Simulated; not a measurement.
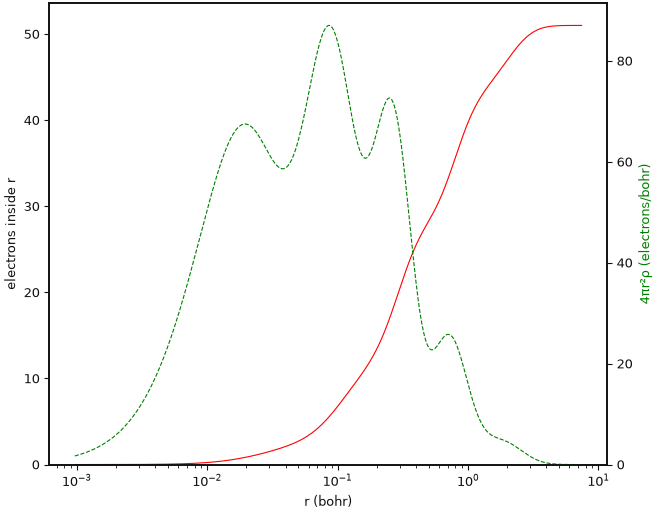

System: Te⁺ (Z = 52, 51 electrons), configuration [Kr] 4d8 5s1 5p6 (high spin). Method: scalar-relativistic Kohn-Sham, SCAN, spin-polarised, spherical densities, finite nucleus; computed with the in-house radial solver.

```
Z 52
configuration [Kr] 4d8 5s1 5p6
relativity scalar-relativistic
functional scan,scan
spin polarised
nucleus finite rms 4.7423 fm
c 137.035999084
```

Launched within a batch that task.json describes:
```bash
python run_ks.py task.json out
```

The plot shows the number of electrons inside radius r (solid) and the radial density 4πr²ρ (dashed).

### Read the plot.

The count levels off at 51 electrons. Half of them lie within 0.400 bohr, 90 % within 1.78 bohr and 99 % within 3.42 bohr. The radial density has minima at 0.0379, 0.164 and 0.531 bohr, where the count stands at 2.0, 11.2 and 29.0; these part the shells that the density resolves.

The run behind this needed 0.23 s (wall time) on one thread (processor not recorded).
